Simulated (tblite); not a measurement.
## Run report: C₂H₄AlCl₂N, geometry relaxation

System: C₂H₄AlCl₂N.
Method: GFN2-xTB geometry optimisation, gas phase (tblite 0.8.0).

It belongs to a series of runs on one base structure; here: H on C replaced by Cl.

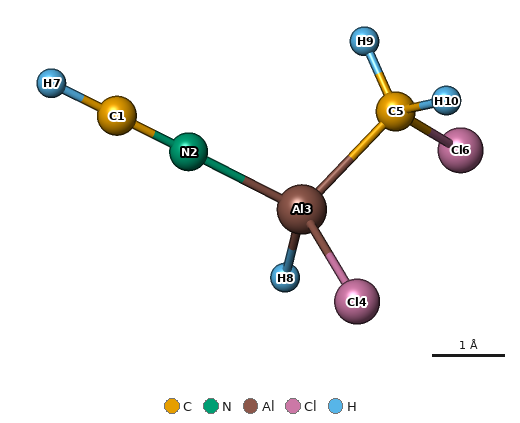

Figure 1. The input geometry (ball-and-stick view, seen at a tilt; atoms are numbered from 1 in the order of the input). Sticks mark near contacts. Bond lengths as drawn: Al–C 1.98 Å, Al–Cl 2.23 Å, Al–H 1.59 Å, Al–N 1.86 Å, C–Cl 1.80 Å, C–H 1.07 to 1.11 Å and C–N 1.17 Å.

Input file:
```
{"job": {"kind": "relax", "xc": "GFN2-xTB", "basis": "xTB"}, "charge": 0, "multiplicity": 1}
C      2.712500    -0.084900     0.220100
N      1.600400     0.153000    -0.072600
Al    -0.154900     0.538900    -0.540400
Cl    -0.562800     2.712500    -0.241400
C     -1.399800    -0.599000     0.495500
Cl    -2.752000    -1.162700    -0.550900
H      3.725600    -0.303000     0.479200
H     -0.407700     0.242500    -2.079900
H     -0.940000    -1.499700     0.938300
H     -1.812400     0.007200     1.329600
```

The first line tells a small driver script what to run in tblite; the rest is the geometry in Å.

Command:
```bash
OMP_NUM_THREADS=1 python <driver script> task.json out
```

The program's output:
```
step      E/eV     max force
  0    -527.99352    3.796
  1    -528.00526   10.429
  2    -528.45975    1.612
  3    -528.56347    0.895
  4    -528.60567    0.733
  5    -528.63987    0.549
  6    -528.67954    0.657
  7    -528.70398    0.542
  8    -528.72334    0.386
  9    -528.73948    0.396
 10    -528.76037    0.571
 11    -528.78086    0.504
 12    -528.80268    0.546
 13    -528.82871    0.456
 14    -528.85622    0.499
 15    -528.87873    0.366
 16    -528.89029    0.252
 17    -528.89687    0.244
 18    -528.90266    0.260
 19    -528.90909    0.228
 20    -528.91359    0.176
 21    -528.91701    0.214
 22    -528.92046    0.249
 23    -528.92424    0.234
 24    -528.92846    0.183
 25    -528.93268    0.183
 26    -528.93630    0.175
 27    -528.94013    0.227
 28    -528.94588    0.260
 29    -528.95492    0.369
 30    -528.96670    0.412
 31    -528.97678    0.304
 32    -528.98330    0.141
 33    -528.98554    0.132
 34    -528.98711    0.134
 35    -528.98947    0.161
 36    -528.99328    0.172
 37    -528.99718    0.132
 38    -528.99982    0.156
 39    -529.00261    0.162
 40    -529.00629    0.198
 41    -529.01108    0.192
 42    -529.01519    0.162
 43    -529.01769    0.113
 44    -529.01907    0.100
 45    -529.01985    0.074
 46    -529.02043    0.066
 47    -529.02106    0.083
 48    -529.02197    0.111
 49    -529.02366    0.132
 50    -529.02496    0.080
 51    -529.02539    0.041
 52    -529.02553    0.038
 53    -529.02569    0.041
 54    -529.02593    0.056
 55    -529.02626    0.054
 56    -529.02660    0.051
 57    -529.02688    0.063
 58    -529.02713    0.070
 59    -529.02739    0.062
 60    -529.02767    0.045
 61    -529.02789    0.034
 62    -529.02800    0.019
 63    -529.02803    0.014
 64    -529.02804    0.008
```

Trajectory as extended XYZ (Å, eV, eV/Å), 21 of the 65 frames kept, from step=0 to step=64:
```
10
Properties=species:S:1:pos:R:3:forces:R:3 step=0 energy=-527.99352
C     2.7125   -0.0849    0.2201   -2.4600   0.5660  -0.6510
N     1.6004    0.1530   -0.0726    3.5980  -0.7660   0.9370
Al   -0.1549    0.5389   -0.5404   -2.1080   2.3840  -1.6370
Cl   -0.5628    2.7125   -0.2414    0.6270  -1.7070  -0.0390
C    -1.3998   -0.5990    0.4955    0.1970  -0.4600   0.9520
Cl   -2.7520   -1.1627   -0.5509    0.4630   0.3150   0.2780
H     3.7256   -0.3030    0.4792   -0.2830   0.0420  -0.0590
H    -0.4077    0.2425   -2.0799    0.6080   0.0150   0.4310
H    -0.9400   -1.4997    0.9383   -0.4510   0.0490   0.0550
H    -1.8124    0.0072    1.3296   -0.1900  -0.4380  -0.2670
10
Properties=species:S:1:pos:R:3:forces:R:3 step=3 energy=-528.56347
C     2.7210   -0.0848    0.2219   -0.8440   0.1900  -0.2310
N     1.6368    0.1466   -0.0638    0.2310   0.0350   0.0350
Al   -0.2586    0.6479   -0.6120   -0.7070  -0.0980  -0.2620
Cl   -0.5305    2.6298   -0.2432    0.2200   0.0290   0.1170
C    -1.3820   -0.6075    0.5277    0.4180   0.2850  -0.1290
Cl   -2.7288   -1.1462   -0.5379    0.2390   0.2230   0.0500
H     3.7128   -0.3015    0.4768    0.4660  -0.1280   0.1390
H    -0.3756    0.2426   -2.0655    0.3490  -0.0490  -0.2960
H    -0.9589   -1.5085    0.9484   -0.0620  -0.3160   0.2850
H    -1.8273   -0.0139    1.3250   -0.3110  -0.1700   0.2920
10
Properties=species:S:1:pos:R:3:forces:R:3 step=6 energy=-528.67954
C     2.7059   -0.0798    0.2161    0.3740  -0.0740   0.0850
N     1.6290    0.1594   -0.0692   -0.2170   0.1000  -0.0770
Al   -0.3672    0.6574   -0.6682    0.1350  -0.1670  -0.0150
Cl   -0.4946    2.6251   -0.2255    0.0600   0.2170   0.0740
C    -1.3378   -0.5928    0.5503   -0.2910  -0.2760   0.5210
Cl   -2.6913   -1.1115   -0.5336    0.1750   0.2050  -0.2080
H     3.7230   -0.3072    0.4821   -0.5060   0.1000  -0.1230
H    -0.3226    0.2343   -2.1054    0.1320  -0.0970  -0.3940
H    -0.9748   -1.5328    0.9792    0.0410   0.1460   0.0410
H    -1.8608   -0.0475    1.3516    0.0970  -0.1530   0.0960
10
Properties=species:S:1:pos:R:3:forces:R:3 step=10 energy=-528.76037
C     2.6800   -0.0706    0.2054   -0.5360   0.1360  -0.1440
N     1.6055    0.1841   -0.0840   -0.0150  -0.0010  -0.0380
Al   -0.4216    0.6336   -0.7118    0.1900   0.0040   0.0570
Cl   -0.4561    2.6341   -0.2068   -0.0240  -0.4240  -0.1560
C    -1.3425   -0.6082    0.6279    0.2120   0.1900  -0.1670
Cl   -2.6185   -1.0342   -0.5808    0.1880   0.1910  -0.1580
H     3.6737   -0.3021    0.4734    0.1510  -0.0410   0.0460
H    -0.2576    0.2131   -2.1953   -0.0700   0.0490   0.3100
H    -0.9716   -1.5502    1.0267   -0.0260  -0.0820   0.0290
H    -1.8824   -0.0949    1.4228   -0.0690  -0.0220   0.2210
10
Properties=species:S:1:pos:R:3:forces:R:3 step=13 energy=-528.82871
C     2.6140   -0.0498    0.1839    0.0920  -0.0400   0.0320
N     1.5450    0.2129   -0.1150   -0.0530  -0.0380  -0.0470
Al   -0.3931    0.5975   -0.7221   -0.2070  -0.3870   0.0370
Cl   -0.4350    2.5731   -0.2229   -0.0530   0.0640  -0.0670
C    -1.3374   -0.6032    0.6888    0.3900   0.1700   0.0830
Cl   -2.5126   -0.9226   -0.6650    0.3120   0.2050   0.2610
H     3.6138   -0.2949    0.4627   -0.2290   0.0670  -0.0560
H    -0.2219    0.2003   -2.2223   -0.0250   0.0220   0.4050
H    -0.9668   -1.5676    1.0665   -0.2600   0.1000  -0.2460
H    -1.8971   -0.1411    1.5229    0.0330  -0.1620  -0.4020
10
Properties=species:S:1:pos:R:3:forces:R:3 step=16 energy=-528.89029
C     2.5764   -0.0406    0.1728    0.1240  -0.0570   0.0320
N     1.5111    0.2210   -0.1357   -0.1000  -0.0750  -0.0300
Al   -0.4136    0.5552   -0.7257   -0.0370   0.0870   0.1740
Cl   -0.4282    2.5341   -0.2419   -0.0950   0.1870  -0.0410
C    -1.2862   -0.5810    0.7238   -0.0650  -0.2100   0.1240
Cl   -2.4215   -0.8390   -0.6785    0.0950   0.1550   0.0710
H     3.5707   -0.2863    0.4547   -0.0930   0.0540  -0.0170
H    -0.2028    0.1947   -2.1881    0.0580  -0.1410  -0.0800
H    -0.9921   -1.5747    1.0622    0.0510  -0.1360  -0.1040
H    -1.9051   -0.1788    1.5338    0.0620   0.1350  -0.1290
10
Properties=species:S:1:pos:R:3:forces:R:3 step=19 energy=-528.90909
C     2.5652   -0.0421    0.1693   -0.2180   0.0260  -0.0620
N     1.4973    0.2106   -0.1424    0.0520  -0.0760   0.0380
Al   -0.4189    0.5536   -0.7068    0.0620   0.1750  -0.1050
Cl   -0.4414    2.5497   -0.2533   -0.0920   0.0060  -0.0560
C    -1.2755   -0.5977    0.7422    0.1060   0.0220  -0.0990
Cl   -2.3881   -0.7964   -0.6744   -0.1220   0.0550  -0.0840
H     3.5540   -0.2782    0.4522    0.1390  -0.0080   0.0430
H    -0.1907    0.1752   -2.1835    0.0490  -0.0490   0.1230
H    -0.9925   -1.5995    1.0495   -0.0050  -0.1810   0.0610
H    -1.9005   -0.1706    1.5249    0.0290   0.0280   0.1430
10
Properties=species:S:1:pos:R:3:forces:R:3 step=22 energy=-528.92046
C     2.5576   -0.0468    0.1672    0.1480  -0.0490   0.0550
N     1.4876    0.1934   -0.1427   -0.0380   0.0090   0.0150
Al   -0.4115    0.5741   -0.7009   -0.0380  -0.0940  -0.0300
Cl   -0.4674    2.5662   -0.2692   -0.0760   0.0740  -0.0230
C    -1.2604   -0.6098    0.7402   -0.0040   0.0150  -0.0110
Cl   -2.3899   -0.7692   -0.6751   -0.0800   0.0500  -0.0090
H     3.5548   -0.2716    0.4538   -0.0760   0.0250  -0.0250
H    -0.1817    0.1572   -2.1592    0.0840  -0.0090   0.0070
H    -0.9960   -1.6289    1.0404   -0.1070   0.1410  -0.0040
H    -1.8841   -0.1601    1.5229    0.1870  -0.1620   0.0260
10
Properties=species:S:1:pos:R:3:forces:R:3 step=26 energy=-528.93630
C     2.5521   -0.0570    0.1697   -0.0860   0.0440  -0.0030
N     1.4772    0.1720   -0.1346    0.0440   0.0500   0.0590
Al   -0.4168    0.5867   -0.7025    0.0070  -0.0080   0.0280
Cl   -0.5212    2.5943   -0.2996   -0.0440  -0.1610  -0.0540
C    -1.2393   -0.6193    0.7287   -0.0800   0.0240  -0.0340
Cl   -2.4077   -0.7105   -0.6740   -0.0170   0.0690   0.1450
H     3.5495   -0.2603    0.4534    0.0810  -0.0400   0.0100
H    -0.1380    0.1284   -2.1332    0.0720   0.0160  -0.0910
H    -1.0251   -1.6445    1.0278    0.0570  -0.0710  -0.1490
H    -1.8218   -0.1851    1.5418   -0.0350   0.0770   0.0890
10
Properties=species:S:1:pos:R:3:forces:R:3 step=29 energy=-528.95492
C     2.5412   -0.0611    0.1776    0.0240   0.0500   0.0300
N     1.4620    0.1657   -0.1130    0.0400   0.0870   0.0870
Al   -0.4144    0.5817   -0.6957    0.1100  -0.1190  -0.3320
Cl   -0.6001    2.5864   -0.3528   -0.0120  -0.0480  -0.0120
C    -1.2376   -0.6273    0.7201    0.1730   0.0450   0.2530
Cl   -2.4284   -0.6095   -0.6400   -0.2560   0.0570  -0.0120
H     3.5452   -0.2539    0.4501    0.0280  -0.0520  -0.0120
H    -0.0632    0.0977   -2.1277   -0.0400   0.0640   0.1430
H    -1.0495   -1.6683    0.9694    0.0730  -0.1570  -0.1490
H    -1.7463   -0.2069    1.5895   -0.1400   0.0740   0.0030
10
Properties=species:S:1:pos:R:3:forces:R:3 step=32 energy=-528.98330
C     2.5469   -0.0582    0.1985    0.1280   0.0290   0.0520
N     1.4630    0.1786   -0.0653   -0.0180   0.1040   0.0450
Al   -0.4081    0.5595   -0.7216    0.0220  -0.0770  -0.0320
Cl   -0.6947    2.5514   -0.4179    0.0300   0.1080  -0.0020
C    -1.2284   -0.6253    0.7217    0.1050  -0.0660   0.0020
Cl   -2.5028   -0.5016   -0.5692   -0.0910   0.0960  -0.0270
H     3.5580   -0.2607    0.4458   -0.0590  -0.0340  -0.0260
H     0.0183    0.0795   -2.1148   -0.0890  -0.0820  -0.0070
H    -1.0699   -1.6947    0.8641    0.0220   0.0160   0.0520
H    -1.6734   -0.2236    1.6363   -0.0490  -0.0940  -0.0580
10
Properties=species:S:1:pos:R:3:forces:R:3 step=35 energy=-528.98947
C     2.5513   -0.0502    0.2021   -0.1240   0.0570  -0.0150
N     1.4676    0.1952   -0.0578    0.0650   0.0730   0.0420
Al   -0.4110    0.5523   -0.7304    0.0000   0.1350   0.0880
Cl   -0.6835    2.5572   -0.4155    0.0490  -0.0830  -0.0420
C    -1.2187   -0.6290    0.7253   -0.1090  -0.0010  -0.1120
Cl   -2.5100   -0.4916   -0.5691    0.0720   0.0320   0.0530
H     3.5566   -0.2681    0.4439    0.0730  -0.0430   0.0120
H     0.0078    0.0708   -2.1220   -0.0670  -0.0920  -0.0190
H    -1.0642   -1.6974    0.8708    0.0060  -0.0270  -0.0030
H    -1.6870   -0.2346    1.6304    0.0360  -0.0500  -0.0050
10
Properties=species:S:1:pos:R:3:forces:R:3 step=38 energy=-528.99982
C     2.5568   -0.0303    0.2178   -0.0140  -0.0200  -0.0070
N     1.4753    0.2410   -0.0241    0.0300   0.0830   0.0130
Al   -0.3966    0.5526   -0.7236   -0.0500   0.0210  -0.0620
Cl   -0.6961    2.5511   -0.4476    0.0640   0.0490  -0.0210
C    -1.2183   -0.6406    0.7060   -0.0600  -0.0080   0.0440
Cl   -2.5353   -0.4294   -0.5407    0.0800  -0.0920  -0.0200
H     3.5602   -0.2873    0.4383   -0.0050   0.0010   0.0060
H    -0.0070    0.0272   -2.1181   -0.0450  -0.0420   0.1030
H    -1.0622   -1.7121    0.8420   -0.0780  -0.0040  -0.1350
H    -1.6679   -0.2675    1.6275    0.0760   0.0120   0.0790
10
Properties=species:S:1:pos:R:3:forces:R:3 step=42 energy=-529.01519
C     2.5600   -0.0112    0.2385   -0.0210   0.0310  -0.0130
N     1.4902    0.3279    0.0283    0.0370   0.0080  -0.0170
Al   -0.4010    0.5641   -0.7220    0.0150  -0.0640   0.0950
Cl   -0.7069    2.5658   -0.5136    0.0740   0.0960  -0.0190
C    -1.2178   -0.6584    0.6853    0.1460   0.0070   0.0710
Cl   -2.5488   -0.3520   -0.5029   -0.1360  -0.0540  -0.0630
H     3.5599   -0.3107    0.4326   -0.1060   0.0080  -0.0090
H    -0.0299   -0.0607   -2.0663    0.0350  -0.0170  -0.0440
H    -1.0988   -1.7401    0.7481   -0.0090  -0.0140  -0.0590
H    -1.5980   -0.3201    1.6495   -0.0350   0.0000   0.0590
10
Properties=species:S:1:pos:R:3:forces:R:3 step=45 energy=-529.01985
C     2.5577   -0.0015    0.2377   -0.0300   0.0260  -0.0150
N     1.4942    0.3546    0.0285   -0.0480  -0.0080  -0.0330
Al   -0.4014    0.5599   -0.7167    0.0070   0.0580   0.0310
Cl   -0.6733    2.5748   -0.5130    0.0560  -0.0340  -0.0350
C    -1.2135   -0.6586    0.6946   -0.0320   0.0010  -0.0210
Cl   -2.5475   -0.3664   -0.5137   -0.0150  -0.0130   0.0520
H     3.5497   -0.3176    0.4314   -0.0080  -0.0090   0.0090
H    -0.0487   -0.0718   -2.0697    0.0440   0.0120   0.0250
H    -1.0977   -1.7414    0.7418    0.0300  -0.0020   0.0010
H    -1.6107   -0.3274    1.6565   -0.0030  -0.0300  -0.0120
10
Properties=species:S:1:pos:R:3:forces:R:3 step=48 energy=-529.02197
C     2.5502    0.0063    0.2351    0.0160  -0.0190   0.0000
N     1.4869    0.3621    0.0239    0.0000  -0.0080  -0.0040
Al   -0.3973    0.5626   -0.7069   -0.0140  -0.0670  -0.0880
Cl   -0.6577    2.5731   -0.5249    0.0230   0.0900  -0.0150
C    -1.2136   -0.6590    0.6955   -0.0520  -0.0540   0.0070
Cl   -2.5523   -0.3651   -0.5075    0.0120   0.0090   0.0500
H     3.5396   -0.3200    0.4315   -0.0420   0.0200  -0.0030
H    -0.0424   -0.0754   -2.0624    0.0230   0.0260   0.0690
H    -1.0944   -1.7435    0.7317    0.0310   0.0480   0.0150
H    -1.6100   -0.3364    1.6616    0.0040  -0.0460  -0.0310
10
Properties=species:S:1:pos:R:3:forces:R:3 step=51 energy=-529.02539
C     2.5357    0.0198    0.2342   -0.0120  -0.0380   0.0100
N     1.4747    0.3841    0.0263    0.0190  -0.0120   0.0160
Al   -0.4058    0.5662   -0.7056   -0.0010  -0.0120  -0.0090
Cl   -0.6363    2.5870   -0.5646    0.0000   0.0270  -0.0180
C    -1.2122   -0.6691    0.6936    0.0050   0.0110   0.0030
Cl   -2.5655   -0.3324   -0.4771   -0.0030   0.0080  -0.0020
H     3.5179   -0.3243    0.4309   -0.0020   0.0260  -0.0040
H    -0.0153   -0.0984   -2.0333   -0.0190   0.0070  -0.0070
H    -1.0950   -1.7529    0.6989    0.0330  -0.0040  -0.0060
H    -1.5895   -0.3753    1.6743   -0.0190  -0.0140   0.0170
10
Properties=species:S:1:pos:R:3:forces:R:3 step=54 energy=-529.02593
C     2.5342    0.0155    0.2353   -0.0190  -0.0050   0.0030
N     1.4748    0.3837    0.0270   -0.0240  -0.0160   0.0050
Al   -0.4072    0.5657   -0.7077   -0.0090   0.0480   0.0280
Cl   -0.6304    2.5912   -0.5663    0.0030  -0.0360  -0.0230
C    -1.2127   -0.6686    0.6956    0.0060   0.0120   0.0060
Cl   -2.5654   -0.3335   -0.4772    0.0100  -0.0060  -0.0030
H     3.5176   -0.3214    0.4307    0.0390  -0.0030   0.0080
H    -0.0185   -0.0965   -2.0364   -0.0170   0.0010  -0.0090
H    -1.0871   -1.7525    0.7008    0.0100   0.0210  -0.0180
H    -1.5964   -0.3789    1.6757    0.0020  -0.0150   0.0040
10
Properties=species:S:1:pos:R:3:forces:R:3 step=58 energy=-529.02713
C     2.5252    0.0062    0.2405    0.0560   0.0410   0.0060
N     1.4680    0.3819    0.0346   -0.0130  -0.0360   0.0100
Al   -0.4098    0.5736   -0.7008   -0.0050  -0.0200  -0.0110
Cl   -0.6204    2.5979   -0.5956   -0.0090   0.0300  -0.0060
C    -1.2106   -0.6657    0.6976   -0.0010  -0.0010   0.0150
Cl   -2.5688   -0.3242   -0.4666    0.0090  -0.0010  -0.0020
H     3.5167   -0.3149    0.4309   -0.0290  -0.0190   0.0010
H    -0.0249   -0.1007   -2.0259   -0.0130   0.0000  -0.0070
H    -1.0710   -1.7479    0.6786    0.0030   0.0200  -0.0090
H    -1.5954   -0.4017    1.6841    0.0020  -0.0120   0.0030
10
Properties=species:S:1:pos:R:3:forces:R:3 step=61 energy=-529.02789
C     2.5253    0.0111    0.2461    0.0190   0.0100   0.0020
N     1.4641    0.3790    0.0472   -0.0160  -0.0070  -0.0060
Al   -0.4133    0.5769   -0.6980    0.0120   0.0010  -0.0210
Cl   -0.6177    2.6036   -0.6220   -0.0030   0.0170   0.0010
C    -1.2088   -0.6631    0.6994   -0.0020   0.0140  -0.0130
Cl   -2.5733   -0.3107   -0.4545    0.0030   0.0010   0.0030
H     3.5146   -0.3174    0.4314    0.0000  -0.0080   0.0060
H    -0.0308   -0.1082   -2.0192   -0.0080   0.0010   0.0010
H    -1.0615   -1.7421    0.6547    0.0100  -0.0330   0.0010
H    -1.5898   -0.4245    1.6924   -0.0150   0.0050   0.0270
10
Properties=species:S:1:pos:R:3:forces:R:3 step=64 energy=-529.02804
C     2.5268    0.0112    0.2457    0.0000   0.0000   0.0010
N     1.4636    0.3731    0.0456   -0.0010   0.0010  -0.0080
Al   -0.4130    0.5779   -0.6997   -0.0010   0.0030   0.0000
Cl   -0.6165    2.6056   -0.6185   -0.0010  -0.0030   0.0000
C    -1.2092   -0.6617    0.7008    0.0000  -0.0020   0.0000
Cl   -2.5708   -0.3158   -0.4581    0.0000   0.0010   0.0010
H     3.5158   -0.3173    0.4324    0.0030  -0.0010   0.0060
H    -0.0346   -0.1046   -2.0232   -0.0020   0.0000   0.0010
H    -1.0576   -1.7416    0.6599    0.0000   0.0030  -0.0010
H    -1.5957   -0.4222    1.6925    0.0020  -0.0010   0.0000
```

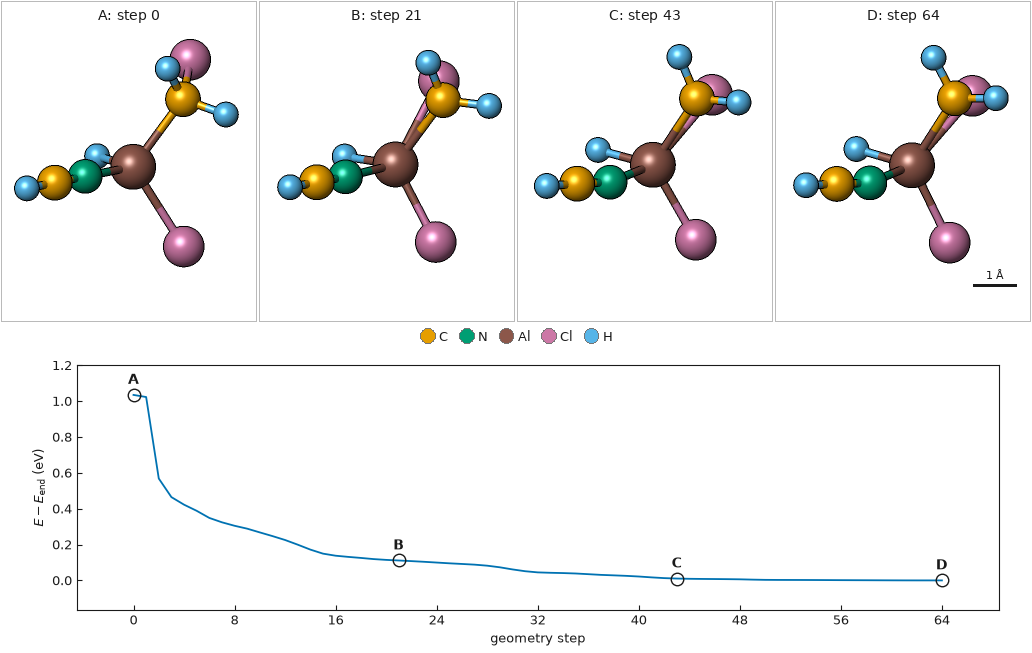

Figure 2. Frames of the relaxation (ball-and-stick view, seen at a tilt) above the curves, on which the letters mark them (steps are counted from 0).

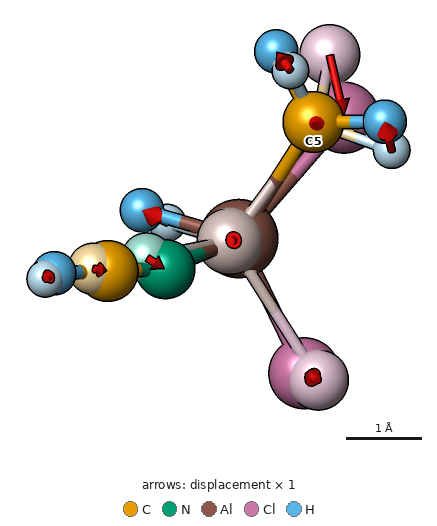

Figure 3. Start (faint) and end (solid) with the displacements as red arrows, at true length (ball-and-stick view, seen at a tilt). The two geometries are laid on each other by the best rigid fit. After 64 geometry steps the energy has fallen by 1.035 eV. Largest force component: 3.6 eV/Å at the start, 0.008 eV/Å at the end. Cl6 moves most after the best rigid fit: 0.87 Å. Largest moves by element: Cl 0.87 Å, H 0.62 Å, Al 0.30 Å, N 0.29 Å, C 0.28 Å. Among the contacts that change: Al3–Cl6 3.105 → 2.348 Å, Al3–Cl4 2.232 → 2.040 Å, N2–Al3 1.857 → 2.030 Å, Al3–C5 1.979 → 2.033 Å. New bonds form: Al3–Cl6 (3.10 → 2.35 Å). Among the angles that change: Al3–C5–Cl6 110.4° → 74.8°, Al3–C5–H10 108.2° → 129.1°, N2–Al3–H8 110.8° → 92.5°. (Atoms are counted from 1 in the order of the input.)

Key numbers:

```tsv
quantity	value
outcome	converged
total energy	−529.0280 eV
hardware	1 CPU thread, shared host
wall time	0.61 s
peak memory	0.18 GiB
```

Hardware used: one thread of Intel Xeon at 2.7 GHz. The machine was shared with other jobs.
